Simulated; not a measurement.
C$_{4}$H$_{9}$Zn: single-point calculation

The run: single-point calculation of C$_{4}$H$_{9}$Zn, multiplicity 2. Method and program: CCSD(T)/def2-SVP, UHF.

The geometry was optimised with r2SCAN/def2-SVP.

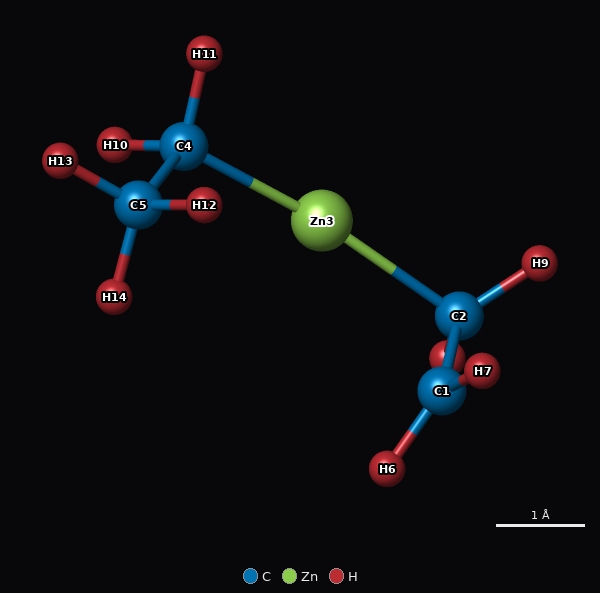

Figure 1. The structure as given in the input (ball-and-stick view, seen at a tilt; atoms are numbered from 1 in the order of the input). Sticks mark near contacts.

Results in brief:

| quantity | value |
| --- | --- |
| outcome | converged |
| total energy | −1935.083584 hartree |
| SCF energy | −1934.080144 hartree |
| MP2 energy | −1935.022407 hartree |
| CCSD energy | −1935.053157 hartree |
| correlation energy | −1.003440 hartree |
| (T) correction | −0.030427 hartree |
| basis functions | 132 |
| T1 diagnostic | 0.014 |
| ⟨S²⟩ | 0.769 |
| SCF solution under orbital rotations | stable |
| hardware | 8 threads of Arm Neoverse V1, 24 GiB of memory available, shared host |
| wall time | 75 s (CPU time 9.9 min) |
| peak memory | 2.7 GiB |

The input:
```yaml
crystal:
  periodic: [false, false, false]
  atoms:
    - {symbol: C, position_ang: [0.056498, 1.572006, 1.290368]}
    - {symbol: C, position_ang: [1.108251, 0.668095, 1.742096]}
    - {symbol: Zn, position_ang: [0.697223, -0.607846, 0.287396]}
    - {symbol: C, position_ang: [0.036326, -1.624172, -1.239382]}
    - {symbol: C, position_ang: [-1.127754, -0.955960, -1.979565]}
    - {symbol: H, position_ang: [-0.968447, 1.486346, 1.664013]}
    - {symbol: H, position_ang: [0.256241, 2.356832, 0.554426]}
    - {symbol: H, position_ang: [0.947814, 0.211151, 2.730776]}
    - {symbol: H, position_ang: [2.135207, 1.055131, 1.654969]}
    - {symbol: H, position_ang: [-0.261578, -2.629478, -0.887232]}
    - {symbol: H, position_ang: [0.879764, -1.799553, -1.933136]}
    - {symbol: H, position_ang: [-0.851378, 0.035365, -2.376314]}
    - {symbol: H, position_ang: [-1.477797, -1.557173, -2.838906]}
    - {symbol: H, position_ang: [-2.000648, -0.800483, -1.323509]}
basis:
  gaussian:
    orbitals: def2-SVP
magnetization:
  spin_polarized: true
  initial_magnetization: 1
correlation:
  method: ccsd_t
  frozen_orbitals: {C: 1, H: 0, Zn: 5}
scf:
  omitted_lower_state_checks: [cluster_reference, increment]
```

Launched with:
```bash
dft run input.yaml --threads 8 --pin off --max-ram 17400MiB --events-out events.jsonl --progress --plain --runs-dir runs
```

Log:
```
Functional definition: HF
  name "HF"
  exchange = exact_x
  correlation = 0
these checks for a lower state are left out or cut short: cluster_reference, increment
1358 factors; integrals over basis functions are off by at most 1.1e-3 eV
mean field evaluation 1: about -52625.2238 eV, gradient 2.5e1 eV
mean field evaluation 2: about -52625.3433 eV, gradient 2.5e1 eV
mean field evaluation 4: about -52628.8854 eV, gradient 3.5e0 eV
mean field evaluation 8: about -52628.9991 eV, gradient 2.8e-1 eV
mean field -52629.00183596 eV, -1934.0801442527 hartree, gradient 2.0e-6 eV, S^2 0.768610; 0 other end points of the search recorded, 0 dependent functions left out
9 core orbitals not correlated: weight in the atoms' cores, before any rotation towards them, 1.000 or more for the frozen orbitals, at most 0.000 for the correlated occupied ones
reference -52629.00183596 eV, -1934.0801442527 hartree; 23, 22 occupied and 100, 101 virtual orbitals, 1358 factors
second order -25.64027230 eV of doubles, -0.00000000 eV of singles
cycle   1  -25.51194288 eV  change    1.3e-1 eV  update   1.3e-1
cycle   2  -26.27582308 eV  change   -7.6e-1 eV  update   5.0e-2
cycle   3  -26.47285688 eV  change   -2.0e-1 eV  update   2.5e-2
cycle   4  -26.48052166 eV  change   -7.7e-3 eV  update   9.6e-3
cycle   5  -26.47847160 eV  change    2.1e-3 eV  update   5.3e-3
cycle   6  -26.47705740 eV  change    1.4e-3 eV  update   2.2e-3
cycle   7  -26.47671612 eV  change    3.4e-4 eV  update   1.0e-3
cycle   8  -26.47690116 eV  change   -1.9e-4 eV  update   4.4e-4
cycle   9  -26.47703023 eV  change   -1.3e-4 eV  update   1.9e-4
cycle  10  -26.47704416 eV  change   -1.4e-5 eV  update   7.3e-5
cycle  11  -26.47702129 eV  change    2.3e-5 eV  update   3.5e-5
perturbative correction -0.82797126 eV, -0.0304273826 hartree
Total energy: -52656.30682851 eV, -1935.0835842210 hartree
Checks for a lower state left out: cluster_reference, increment
```
